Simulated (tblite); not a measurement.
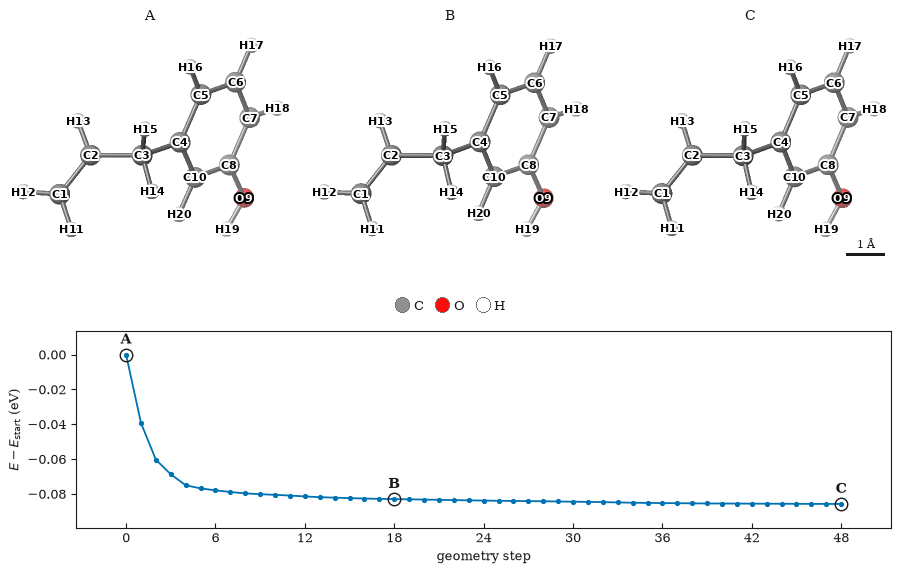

Frames of a relaxation of C$_{9}$H$_{10}$O, marked on the history of the run. A ball-and-stick model, seen at a tilt.

All numbers below come from GFN2-xTB geometry optimisation, gas phase (tblite). 

Q: What happens along the run?

A: The largest move after the best rigid fit is that of H13, 0.12 Å. Largest moves by element: H 0.12 Å, C 0.08 Å, O 0.05 Å. Some distances before and after: C1–C2 1.343 → 1.319 Å, C4–C5 1.407 → 1.387 Å, C3–C4 1.524 → 1.506 Å, C6–C7 1.394 → 1.380 Å. Bond angles that change, for instance: H14–C3–H15 106.0° → 108.6°. Over 48 geometry steps the energy falls by 0.086 eV. The run took 1.1 s on 1 thread of Intel(R) Xeon(R) Processor @ 2.50GHz (shared host). From step 0 to 18: H13 moves most (0.06 Å), energy −0.083 eV. From step 18 to 48: H12 moves most (0.09 Å), energy −0.003 eV.
